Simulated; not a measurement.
# Al2Ga30O48 interface cell: relaxing cell and atoms and single point

Aim: for Al2Ga30O48 interface cell, 2 runs in a chain (relaxing cell and atoms and single point).

Method: DFT PBEsol, scalar-relativistic, plane waves, PAW, and further levels as typed in the inputs.

## Step 1: The starting structure

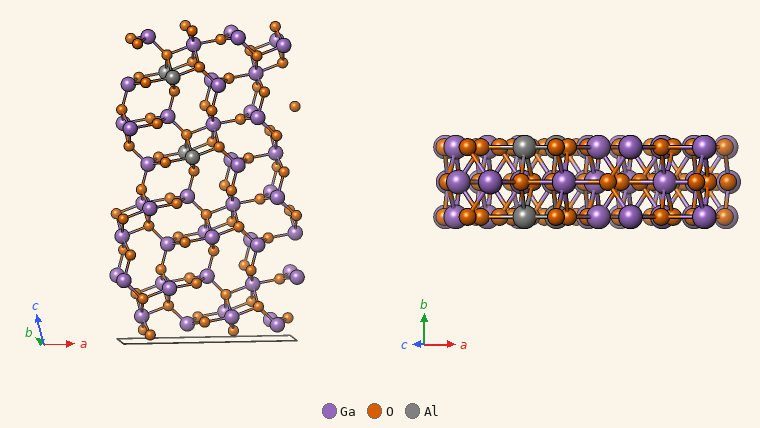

The starting structure, seen from the side (left, normal up) and from above (right) (gallium purple, oxygen orange, aluminium grey). Atoms on the faces are drawn again on the opposite ones.

As a file:

```cif
data_structure
_symmetry_space_group_name_H-M 'Pm'
_symmetry_Int_Tables_number 6
_cell_length_a 12.2140
_cell_length_b 3.0371
_cell_length_c 23.1924
_cell_angle_alpha 90.000
_cell_angle_beta 103.830
_cell_angle_gamma 90.000
_cell_volume 835.38
loop_
_atom_site_label
_atom_site_type_symbol
_atom_site_symmetry_multiplicity
_atom_site_Wyckoff_symbol
_atom_site_fract_x
_atom_site_fract_y
_atom_site_fract_z
_atom_site_occupancy
Ga1 Ga 1 a 0.09050 0.00000 0.19865 1
Ga2 Ga 1 a 0.90950 0.00000 0.05135 1
Ga3 Ga 1 a 0.65866 0.00000 0.07851 1
Ga4 Ga 1 a 0.34134 0.00000 0.17149 1
O1 O 1 a 0.16450 0.00000 0.02745 1
O2 O 1 a 0.83550 0.00000 0.22255 1
O3 O 1 a 0.17330 0.00000 0.14080 1
O4 O 1 a 0.82670 0.00000 0.10920 1
O5 O 1 a 0.49590 0.00000 0.06415 1
O6 O 1 a 0.50410 0.00000 0.18585 1
Ga5 Ga 1 b 0.59050 0.50000 0.19865 1
Ga6 Ga 1 b 0.40950 0.50000 0.05135 1
Ga7 Ga 1 b 0.15866 0.50000 0.07851 1
Ga8 Ga 1 b 0.84134 0.50000 0.17149 1
O7 O 1 b 0.66450 0.50000 0.02745 1
O8 O 1 b 0.33550 0.50000 0.22255 1
O9 O 1 b 0.67330 0.50000 0.14080 1
O10 O 1 b 0.32670 0.50000 0.10920 1
O11 O 1 b 0.99590 0.50000 0.06415 1
O12 O 1 b 0.00410 0.50000 0.18585 1
Ga9 Ga 1 a 0.09050 0.00000 0.44865 1
Ga10 Ga 1 a 0.90950 0.00000 0.30135 1
Ga11 Ga 1 a 0.65866 0.00000 0.32850 1
Ga12 Ga 1 a 0.34134 0.00000 0.42149 1
O13 O 1 a 0.16450 0.00000 0.27745 1
O14 O 1 a 0.83550 0.00000 0.47255 1
O15 O 1 a 0.17330 0.00000 0.39080 1
O16 O 1 a 0.82670 0.00000 0.35920 1
O17 O 1 a 0.49590 0.00000 0.31415 1
O18 O 1 a 0.50410 0.00000 0.43585 1
Ga13 Ga 1 b 0.59050 0.50000 0.44865 1
Ga14 Ga 1 b 0.40950 0.50000 0.30135 1
Ga15 Ga 1 b 0.15866 0.50000 0.32850 1
Ga16 Ga 1 b 0.84134 0.50000 0.42149 1
O19 O 1 b 0.66450 0.50000 0.27745 1
O20 O 1 b 0.33550 0.50000 0.47255 1
O21 O 1 b 0.67330 0.50000 0.39080 1
O22 O 1 b 0.32670 0.50000 0.35920 1
O23 O 1 b 0.99590 0.50000 0.31415 1
O24 O 1 b 0.00410 0.50000 0.43585 1
Ga17 Ga 1 a 0.09050 0.00000 0.69865 1
Ga18 Ga 1 a 0.90950 0.00000 0.55135 1
Al1 Al 1 a 0.65866 0.00000 0.57851 1
Ga19 Ga 1 a 0.34134 0.00000 0.67149 1
O25 O 1 a 0.16450 0.00000 0.52745 1
O26 O 1 a 0.83550 0.00000 0.72255 1
O27 O 1 a 0.17330 0.00000 0.64080 1
O28 O 1 a 0.82670 0.00000 0.60920 1
O29 O 1 a 0.49590 0.00000 0.56415 1
O30 O 1 a 0.50410 0.00000 0.68585 1
Ga20 Ga 1 b 0.59050 0.50000 0.69865 1
Ga21 Ga 1 b 0.40950 0.50000 0.55135 1
Ga22 Ga 1 b 0.15866 0.50000 0.57851 1
Ga23 Ga 1 b 0.84134 0.50000 0.67149 1
O31 O 1 b 0.66450 0.50000 0.52745 1
O32 O 1 b 0.33550 0.50000 0.72255 1
O33 O 1 b 0.67330 0.50000 0.64080 1
O34 O 1 b 0.32670 0.50000 0.60920 1
O35 O 1 b 0.99590 0.50000 0.56415 1
O36 O 1 b 0.00410 0.50000 0.68585 1
Ga24 Ga 1 a 0.09050 0.00000 0.94865 1
Ga25 Ga 1 a 0.90950 0.00000 0.80135 1
Al2 Al 1 a 0.65866 0.00000 0.82851 1
Ga26 Ga 1 a 0.34134 0.00000 0.92149 1
O37 O 1 a 0.16450 0.00000 0.77745 1
O38 O 1 a 0.83550 0.00000 0.97255 1
O39 O 1 a 0.17330 0.00000 0.89080 1
O40 O 1 a 0.82670 0.00000 0.85920 1
O41 O 1 a 0.49590 0.00000 0.81415 1
O42 O 1 a 0.50410 0.00000 0.93585 1
Ga27 Ga 1 b 0.59050 0.50000 0.94865 1
Ga28 Ga 1 b 0.40950 0.50000 0.80135 1
Ga29 Ga 1 b 0.15866 0.50000 0.82851 1
Ga30 Ga 1 b 0.84134 0.50000 0.92149 1
O43 O 1 b 0.66450 0.50000 0.77745 1
O44 O 1 b 0.33550 0.50000 0.97255 1
O45 O 1 b 0.67330 0.50000 0.89080 1
O46 O 1 b 0.32670 0.50000 0.85920 1
O47 O 1 b 0.99590 0.50000 0.81415 1
O48 O 1 b 0.00410 0.50000 0.93585 1
```

## Step 2: Relaxing cell and atoms: Al2Ga30O48 interface cell, no spin

The input, input.yaml:

```yaml
crystal:
  lattice:
    - [12.214, 0.0, 0.0]
    - [0.0, 3.0371, 0.0]
    - [-5.5439555836, 0.0, 22.520034952]
  atoms:
    - { symbol: Ga, position: [0.0905, 0.0, 0.19865] }
    - { symbol: Ga, position: [0.9095, 0.0, 0.05135] }
    - { symbol: Ga, position: [0.65866, 0.0, 0.078505] }
    - { symbol: Ga, position: [0.34134, 0.0, 0.171495] }
    - { symbol: O, position: [0.1645, 0.0, 0.02745] }
    - { symbol: O, position: [0.8355, 0.0, 0.22255] }
    - { symbol: O, position: [0.1733, 0.0, 0.1408] }
    - { symbol: O, position: [0.8267, 0.0, 0.1092] }
    - { symbol: O, position: [0.4959, 0.0, 0.06415] }
    - { symbol: O, position: [0.5041, 0.0, 0.18585] }
    - { symbol: Ga, position: [0.5905, 0.5, 0.19865] }
    - { symbol: Ga, position: [0.4095, 0.5, 0.05135] }
    - { symbol: Ga, position: [0.15866, 0.5, 0.078505] }
    - { symbol: Ga, position: [0.84134, 0.5, 0.171495] }
    - { symbol: O, position: [0.6645, 0.5, 0.02745] }
    - { symbol: O, position: [0.3355, 0.5, 0.22255] }
    - { symbol: O, position: [0.6733, 0.5, 0.1408] }
    - { symbol: O, position: [0.3267, 0.5, 0.1092] }
    - { symbol: O, position: [0.9959, 0.5, 0.06415] }
    - { symbol: O, position: [0.0041, 0.5, 0.18585] }
    - { symbol: Ga, position: [0.0905, 0.0, 0.44865] }
    - { symbol: Ga, position: [0.9095, 0.0, 0.30135] }
    - { symbol: Ga, position: [0.65866, 0.0, 0.328505] }
    - { symbol: Ga, position: [0.34134, 0.0, 0.421495] }
    - { symbol: O, position: [0.1645, 0.0, 0.27745] }
    - { symbol: O, position: [0.8355, 0.0, 0.47255] }
    - { symbol: O, position: [0.1733, 0.0, 0.3908] }
    - { symbol: O, position: [0.8267, 0.0, 0.3592] }
    - { symbol: O, position: [0.4959, 0.0, 0.31415] }
    - { symbol: O, position: [0.5041, 0.0, 0.43585] }
    - { symbol: Ga, position: [0.5905, 0.5, 0.44865] }
    - { symbol: Ga, position: [0.4095, 0.5, 0.30135] }
    - { symbol: Ga, position: [0.15866, 0.5, 0.328505] }
    - { symbol: Ga, position: [0.84134, 0.5, 0.421495] }
    - { symbol: O, position: [0.6645, 0.5, 0.27745] }
    - { symbol: O, position: [0.3355, 0.5, 0.47255] }
    - { symbol: O, position: [0.6733, 0.5, 0.3908] }
    - { symbol: O, position: [0.3267, 0.5, 0.3592] }
    - { symbol: O, position: [0.9959, 0.5, 0.31415] }
    - { symbol: O, position: [0.0041, 0.5, 0.43585] }
    - { symbol: Ga, position: [0.0905, 0.0, 0.69865] }
    - { symbol: Ga, position: [0.9095, 0.0, 0.55135] }
    - { symbol: Al, position: [0.65866, 0.0, 0.578505] }
    - { symbol: Ga, position: [0.34134, 0.0, 0.671495] }
    - { symbol: O, position: [0.1645, 0.0, 0.52745] }
    - { symbol: O, position: [0.8355, 0.0, 0.72255] }
    - { symbol: O, position: [0.1733, 0.0, 0.6408] }
    - { symbol: O, position: [0.8267, 0.0, 0.6092] }
    - { symbol: O, position: [0.4959, 0.0, 0.56415] }
    - { symbol: O, position: [0.5041, 0.0, 0.68585] }
    - { symbol: Ga, position: [0.5905, 0.5, 0.69865] }
    - { symbol: Ga, position: [0.4095, 0.5, 0.55135] }
    - { symbol: Ga, position: [0.15866, 0.5, 0.578505] }
    - { symbol: Ga, position: [0.84134, 0.5, 0.671495] }
    - { symbol: O, position: [0.6645, 0.5, 0.52745] }
    - { symbol: O, position: [0.3355, 0.5, 0.72255] }
    - { symbol: O, position: [0.6733, 0.5, 0.6408] }
    - { symbol: O, position: [0.3267, 0.5, 0.6092] }
    - { symbol: O, position: [0.9959, 0.5, 0.56415] }
    - { symbol: O, position: [0.0041, 0.5, 0.68585] }
    - { symbol: Ga, position: [0.0905, 0.0, 0.94865] }
    - { symbol: Ga, position: [0.9095, 0.0, 0.80135] }
    - { symbol: Al, position: [0.65866, 0.0, 0.828505] }
    - { symbol: Ga, position: [0.34134, 0.0, 0.921495] }
    - { symbol: O, position: [0.1645, 0.0, 0.77745] }
    - { symbol: O, position: [0.8355, 0.0, 0.97255] }
    - { symbol: O, position: [0.1733, 0.0, 0.8908] }
    - { symbol: O, position: [0.8267, 0.0, 0.8592] }
    - { symbol: O, position: [0.4959, 0.0, 0.81415] }
    - { symbol: O, position: [0.5041, 0.0, 0.93585] }
    - { symbol: Ga, position: [0.5905, 0.5, 0.94865] }
    - { symbol: Ga, position: [0.4095, 0.5, 0.80135] }
    - { symbol: Ga, position: [0.15866, 0.5, 0.828505] }
    - { symbol: Ga, position: [0.84134, 0.5, 0.921495] }
    - { symbol: O, position: [0.6645, 0.5, 0.77745] }
    - { symbol: O, position: [0.3355, 0.5, 0.97255] }
    - { symbol: O, position: [0.6733, 0.5, 0.8908] }
    - { symbol: O, position: [0.3267, 0.5, 0.8592] }
    - { symbol: O, position: [0.9959, 0.5, 0.81415] }
    - { symbol: O, position: [0.0041, 0.5, 0.93585] }
scf:
  occupations: { method: fixed }
  n_extra_bands: 4
output:
  forces: true
  stress: true
  write_density: true
  write_potential: true
  elf: true
  volumetric_format: npy
kpoints:
  mp_grid: { grid: [1, 4, 1] }
hamiltonian:
  xc: pbesol
relax:
  f_tol: 0.02
  max_steps: 120
  cell: { fix: [a, b, gamma] }
```

On the command line:

```sh
$ dft run input.yaml --threads 8 --pin off --max-ram 23552MiB --backend cpu --events-out ev --progress --plain --runs-dir out
```

Log:

```text
Warning: RAYON_NUM_THREADS=8 ignored (pool sized by the plan → 8); use --threads N
scf.n_extra_bands = 4 over 342 filled bands (N_el = 684.0): the run solves 346 bands
Engine: dft, x86_64-unknown-linux-gnu
Pseudopotentials: kind: paw
Pseudopotential: Ga, paw, valence charge 13, recommended cutoff 420 eV (normal), Ga.paw
Pseudopotential: O, paw, valence charge 6, recommended cutoff 420 eV (normal), O.paw
Pseudopotential: Al, paw, valence charge 3, recommended cutoff 420 eV (normal), Al.paw
Functional definition: PBEsol
  exchange = pbesol_x
  correlation = pbesol_c
Crystal: 80 atoms, lattice volume = 835.384 Å³
Basis set: ecut = 420 eV, 16235 PW (Γ), exchange–correlation on 180×48×320 points (8 copies of the dense FFT grid, shifted against one another)
Bands: 346, of which v1, the nominal top of the filled ones, is band 342 counted from 1 (341 counted from 0)
Symmetry: 2 space group operations
Space group: Pm (ITA 6), of the structure as read, at distance tolerance 9.4e-5 Å
k-points: 3 of 4
Non-local potential: Ga, projectors of the file, l = 0: 2, l = 1: 2, l = 2: 3, l = 3: 1
Non-local potential: O, projectors of the file, l = 0: 2, l = 1: 2, l = 2: 1
Non-local potential: Al, projectors of the file, l = 0: 2, l = 1: 2, l = 2: 1
PAW form: soft (Blöchl's): semilocal exchange-correlation on the pseudo side does not see the compensation charge
PAW frozen core: Ga, regenerated for the run's functional, and the local potential with it (the file was generated under x = pbe(κ = 0.804, μ = 0.2195149727645171), c = pbe(β = 0.06672455060314922))
PAW frozen core: O, regenerated for the run's functional, and the local potential with it (the file was generated under x = pbe(κ = 0.804, μ = 0.2195149727645171), c = pbe(β = 0.06672455060314922))
PAW frozen core: Al, regenerated for the run's functional, and the local potential with it (the file was generated under x = pbe(κ = 0.804, μ = 0.2195149727645171), c = pbe(β = 0.06672455060314922))
PAW one-centre angular grid: Ga, 590 points (default); XC on 64 Gauss nodes
PAW one-centre angular grid: O, 110 points (default); XC on 64 Gauss nodes
PAW one-centre angular grid: Al, 110 points (default); XC on 64 Gauss nodes
Initial density: superposition of atomic densities (neutral atoms: chi_scale 0, normalization atom), corrected by the library's trained network
Initial wavefunctions: pseudopotential atomic-orbital guess
Functional: x = pbesol(κ = 0.804, μ = 0.12345679012345678), c = pbesol(β = 0.046)
SCF iter   1: F=—  HF=-140302.997013 eV  |F-HF|=—  |Δ(HF+E_count)|=         —  Δρ=1.60e-2  dr2=1.65e0  ethr=1.77e-3  ⟨swp⟩=4.7  Hψ=3662  notcnv=0  defer=3
preconditioner: auto → Resta (q_TF=auto, 2.639 Å⁻¹)  ε∞=6.8  [insulator: Δε(μ)=2.271 eV  Ē_g=13.993 eV  n_scr=274 (ndim 8)  ℏωp=33.6 eV  f_vac=0.012  ε∞_Penn≈6.8]
SCF iter   2: F=—  HF=-140302.514070 eV  |F-HF|=—  |Δ(HF+E_count)|=   4.83e-1  Δρ=2.17e-3  dr2=3.12e-2  ethr=2.41e-4  ⟨swp⟩=2.0  Hψ=1774  notcnv=0  defer=4
SCF iter   3: F=—  HF=-140302.512969 eV  |F-HF|=—  |Δ(HF+E_count)|=   1.10e-3  Δρ=1.14e-3  dr2=8.35e-3  ethr=4.56e-6  ⟨swp⟩=3.0  Hψ=2064  notcnv=0  defer=6
SCF iter   4: F=—  HF=-140302.514427 eV  |F-HF|=—  |Δ(HF+E_count)|=   1.46e-3  Δρ=4.41e-4  dr2=1.41e-3  ethr=1.22e-6  ⟨swp⟩=2.3  Hψ=1924  notcnv=0  defer=6
SCF iter   5: F=—  HF=-140302.513742 eV  |F-HF|=—  |Δ(HF+E_count)|=   6.84e-4  Δρ=1.29e-4  dr2=1.63e-4  ethr=2.07e-7  ⟨swp⟩=2.0  Hψ=1923  notcnv=0  defer=3
SCF iter   6: F=—  HF=-140302.513811 eV  |F-HF|=—  |Δ(HF+E_count)|=   6.90e-5  Δρ=3.98e-5  dr2=1.33e-5  ethr=2.39e-8  ⟨swp⟩=2.0  Hψ=2064  notcnv=0  defer=2
SCF iter   7: F=—  HF=-140302.514211 eV  |F-HF|=—  |Δ(HF+E_count)|=   4.00e-4  Δρ=2.03e-5  dr2=2.70e-6  ethr=1.95e-9  ⟨swp⟩=2.0  Hψ=2059  notcnv=0  defer=1
SCF iter   8: F=—  HF=-140302.514211 eV  |F-HF|=—  |Δ(HF+E_count)|=   3.42e-7  Δρ=4.81e-6  dr2=2.35e-7  ethr=3.95e-10  ⟨swp⟩=2.0  Hψ=2047  notcnv=0  defer=1
[... 156 lines left out ...]
    - { symbol: O, position: [0.49583297588305014, 1.047358275314405e-18, 0.3137259141173455] }
    - { symbol: O, position: [0.5058101516759312, -2.2126831972660177e-18, 0.43674593764508696] }
    - { symbol: Ga, position: [0.5933773700069138, 0.5000000000000001, 0.4510888577662597] }
    - { symbol: Ga, position: [0.4086146058041561, 0.5000000000000001, 0.30118935230812127] }
    - { symbol: Ga, position: [0.15970986243381247, 0.5000000000000001, 0.32928908805022666] }
    - { symbol: Ga, position: [0.8410173011511921, 0.5000000000000001, 0.42154508453873796] }
    - { symbol: O, position: [0.6660991153009357, 0.5000000000000001, 0.2777677739552467] }
    - { symbol: O, position: [0.3370498679002209, 0.5000000000000001, 0.47402331049800933] }
    - { symbol: O, position: [0.6730759705635792, 0.5000000000000001, 0.39124540823558646] }
    - { symbol: O, position: [0.32778872000399656, 0.5000000000000001, 0.3601888900965927] }
    - { symbol: O, position: [0.9966836877162181, 0.5000000000000001, 0.31423676828672087] }
    - { symbol: O, position: [0.003764261616354403, 0.5000000000000001, 0.43663873915534346] }
    - { symbol: Ga, position: [0.0895559058368661, 9.213313604600828e-19, 0.6982769436806612] }
    - { symbol: Ga, position: [0.9082741504775997, -1.7158011186409716e-19, 0.5514194745102043] }
    - { symbol: Al, position: [0.6590022485837752, -2.2535574258709534e-18, 0.5794174880306849] }
    - { symbol: Ga, position: [0.3435996058136324, -1.4185055082808391e-18, 0.6720693671241332] }
    - { symbol: O, position: [0.16599912501445463, -1.0730703294489458e-18, 0.5278844969515595] }
    - { symbol: O, position: [0.830806606582366, 1.8537768181056945e-18, 0.7217993871517703] }
    - { symbol: O, position: [0.17428330062298159, -7.166136875602537e-19, 0.6410901640779227] }
    - { symbol: O, position: [0.8214991993538958, 3.117109653566601e-18, 0.607937851001018] }
    - { symbol: O, position: [0.5021684294589246, -2.368642464311183e-18, 0.5651090871183683] }
    - { symbol: O, position: [0.5062570821003817, -2.1027783660991384e-18, 0.6867014360753452] }
    - { symbol: Ga, position: [0.5940549490186923, 0.5000000000000001, 0.7000542720368907] }
    - { symbol: Ga, position: [0.41416851690173095, 0.5000000000000001, 0.5524720961746574] }
    - { symbol: Ga, position: [0.1599369729183554, 0.5000000000000001, 0.578992981357408] }
    - { symbol: Ga, position: [0.8387331681907617, 0.5000000000000001, 0.6704148687910779] }
    - { symbol: O, position: [0.6630954454657878, 0.5000000000000001, 0.5304537276267599] }
    - { symbol: O, position: [0.3370051299754445, 0.5000000000000001, 0.7234713923129874] }
    - { symbol: O, position: [0.6711703542820343, 0.5000000000000001, 0.6390155896640008] }
    - { symbol: O, position: [0.3290536338381122, 0.5000000000000001, 0.6097998595533018] }
    - { symbol: O, position: [0.9959796388417372, 0.5000000000000001, 0.5646128646328291] }
    - { symbol: O, position: [0.0015753716873277424, 0.5000000000000001, 0.6853409590206572] }
    - { symbol: Ga, position: [0.08979017469063483, 1.3175400043722294e-18, 0.948116514822238] }
    - { symbol: Ga, position: [0.9067852190340021, 2.3786602169311543e-18, 0.8003868565930036] }
    - { symbol: Al, position: [0.6590174602893066, 3.622695472068574e-21, 0.8285035331342262] }
    - { symbol: Ga, position: [0.3414543534905135, 1.6844286624496238e-18, 0.9208129579204938] }
    - { symbol: O, position: [0.1642529209180503, 1.6928791944241635e-18, 0.776764536215242] }
    - { symbol: O, position: [0.8318862561852507, 2.8523919788533816e-18, 0.9713950378456548] }
    - { symbol: O, position: [0.17259784362264916, 2.3009353667540363e-18, 0.8898683281653091] }
    - { symbol: O, position: [0.8211945854116196, 4.4604175726880925e-18, 0.8573939321358272] }
    - { symbol: O, position: [0.5021332549375752, -1.5059848386098963e-18, 0.8147597883834019] }
    - { symbol: O, position: [0.5043595074759272, -3.6006325709525143e-19, 0.9359957932283496] }
    - { symbol: Ga, position: [0.5919999538208767, 0.5000000000000001, 0.9481063547927597] }
    - { symbol: Ga, position: [0.4139843696492921, 0.5000000000000001, 0.8017939810562895] }
    - { symbol: Ga, position: [0.15828318688045964, 0.5000000000000001, 0.8279329247602104] }
    - { symbol: Ga, position: [0.8389331462323202, 0.5000000000000001, 0.9200604463794203] }
    - { symbol: O, position: [0.6634371132881303, 0.5000000000000001, 0.7795854432749022] }
    - { symbol: O, position: [0.33346662567118346, 0.5000000000000001, 0.971971824700664] }
    - { symbol: O, position: [0.6709013392274117, 0.5000000000000001, 0.8880975603661762] }
    - { symbol: O, position: [0.3278425874772218, 0.5000000000000001, 0.8586840506791209] }
    - { symbol: O, position: [0.9943317700320662, 0.5000000000000001, 0.8132224800506903] }
    - { symbol: O, position: [0.0018576984758527093, 0.5000000000000001, 0.9347575817018303] }
```

Run time: 13 min. Hardware: 8 threads of AMD EPYC (Zen 3), shared host; peak memory 3.7 GiB.

Step by step:

```csv
step,E - E(step 1) (eV/cell),largest force component (eV/Å),pressure (GPa),volume (Å³)
1,0.0000,1.1205,1.10,835.38
2,-0.2119,0.6306,0.63,836.22
3,-0.2785,0.1388,0.36,836.31
4,-0.2671,0.2814,0.19,836.61
5,-0.2799,0.2187,0.24,836.64
6,-0.2814,0.0797,0.26,836.52
7,-0.2821,0.0118,0.24,836.60
8,-0.2890,0.0119,0.26,836.60
```

Step 1 is the start. Step 8 repeats the geometry before it on a plane-wave basis chosen anew for that cell, so its energy need not be comparable with the rows above. Step 4 was tried and not accepted.

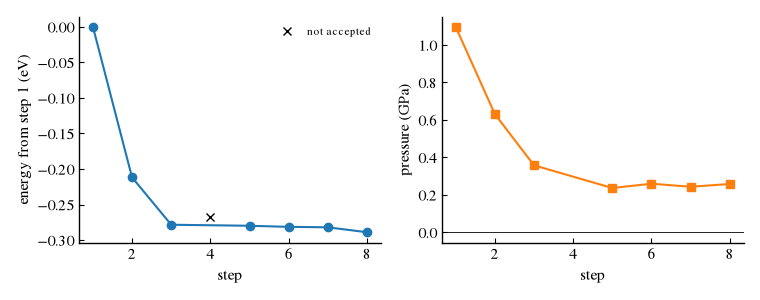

Energy and pressure along the relaxation.

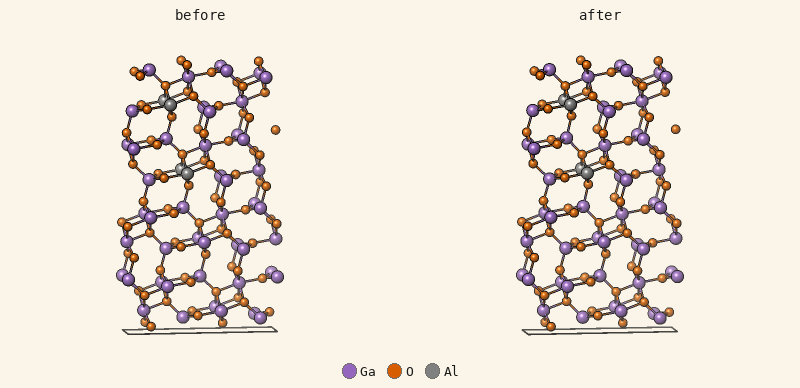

The structure before (left) and after (right) the relaxation, drawn at the same scale.

|  | before | after | change |
| --- | --- | --- | --- |
| a (Å) | 12.214 | 12.214 | 0.0 % |
| b (Å) | 3.037 | 3.037 | 0.0 % |
| c (Å) | 23.192 | 23.221 | +0.1 % |
| β (°) | 103.83 | 103.78 | 0.0 % |
| volume (Å³/atom) | 10.44 | 10.46 | +0.1 % |
| shortest distance (Å) | 1.832 | 1.834 | +0.1 % |
| space group (0.01 Å) | Pm | Pm | same |

The run keeps the 2 symmetry operations of the start, so it could not have lowered the symmetry.

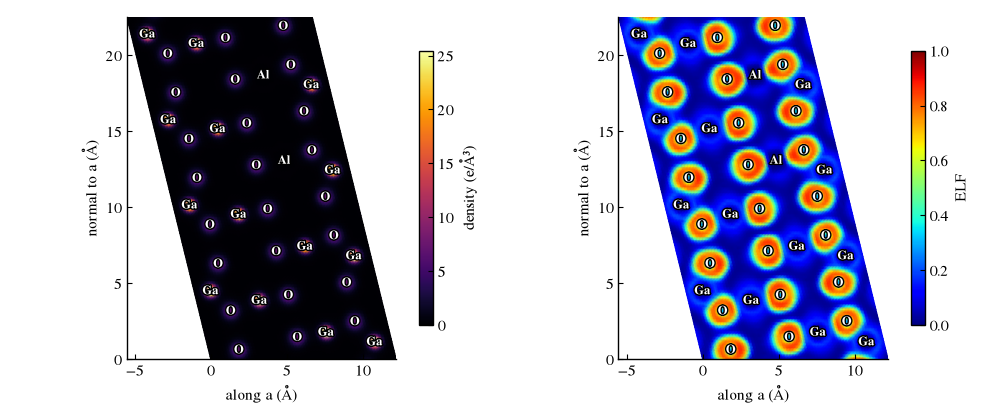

Density (left) and ELF (right) in a lattice plane of the grid's cell (edges 12.21 and 23.22 Å, at 0.000 of the third edge), which holds Ga and O and Al. Only atoms in the plane are labelled; the density scale stops at 25.44 e/Å³. Both are smooth fields of the valence electrons: close to the nuclei they are not physical.

The highest ELF values outside the cores: 0.87 beside O, off the lines to its neighbours, 0.6 Å from O; 0.87 on the O–Al line, 0.7 Å from O; 0.85 in the shell around O, 0.6 Å from O.

(Part 1 of 2 ends here.)
